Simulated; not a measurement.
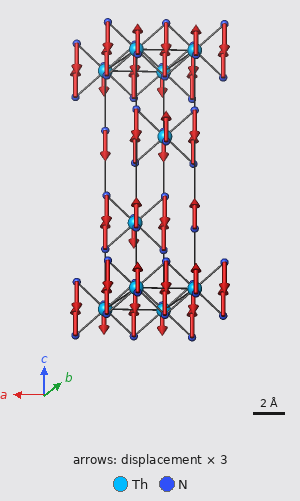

This is a relaxation of crystalline ThN2 (built on the CdCl2 type) (coarse preliminary run). The starting structure is drawn; red arrows show the displacements (the part carried along by the change of the cell is left out), 3 times their true length.

The picture is a ball-and-stick view of the conventional cell (3 times the calculation's cell), seen from a free direction. Lengths and directions refer to the drawn axes.

Method: DFT PBEsol, scalar-relativistic, plane waves, PAW.

Input
```yaml
crystal:
  lattice:
    - [1.9268080963, 1.1124431731, 5.8254665563]
    - [-1.9268080963, 1.1124431731, 5.8254665563]
    - [0.0, -2.2248863462, 5.8254665563]
  atoms:
    - { symbol: Th, position: [0.0, 0.0, 0.0] }
    - { symbol: "N", position: [0.252, 0.252, 0.252] }
    - { symbol: "N", position: [0.748, 0.748, 0.748] }
basis:
  ecutwfc: 420
  ecutrho_ratio: 4
kpoints:
  mp_grid: { grid: [6, 6, 6] }
hamiltonian:
  xc: pbesol
scf:
  occupations: { method: gaussian, width: 0.05 }
output:
  forces: true
  stress: true
  eigenvalues: true
relax:
  f_tol: 0.04
  max_steps: 40
  cell: { stress_tol: 0.4, fix: [volume] }
```

Q: Atoms of which element are displaced furthest, and by how much?

A: Nitrogen: up to 0.76 Å, against 0.00 Å for thorium.

Q: What happened in the run?

A: The largest moves relative to the cell, 0.76 Å, are those of N2 and N3. N2 goes along +c. Th stays in place. The drawn cell changes at constant volume: a = b 3.854 → 3.884 Å (+0.8 %), c 17.476 → 17.201 Å (−1.6 %). Some distances before and after: Th1–N2 2.640 → 2.333 Å. Bond angles that change, for instance: N2–Th1–N3 86.3° → 67.3°, Th1–N3–Th1 93.7° → 112.7°, N2–Th1–N2 93.7° → 112.7°. The space group stays R-3m (No. 166). The energy falls by 2.290 eV per cell of the calculation in 7 accepted moves (9 points after the start). Largest force component: 3.4 eV/Å at the start, 0.015 eV/Å at the end. The pressure goes from −19.21 to −0.84 GPa. The line search rejected the trial step at point 6 of the run, counted from 0. At 1 point the geometry stayed and the basis and grid were re-selected for the new cell (energy shift of 0.1 meV per cell of the calculation at most each time). The run took roughly 40 core-seconds on a shared host.
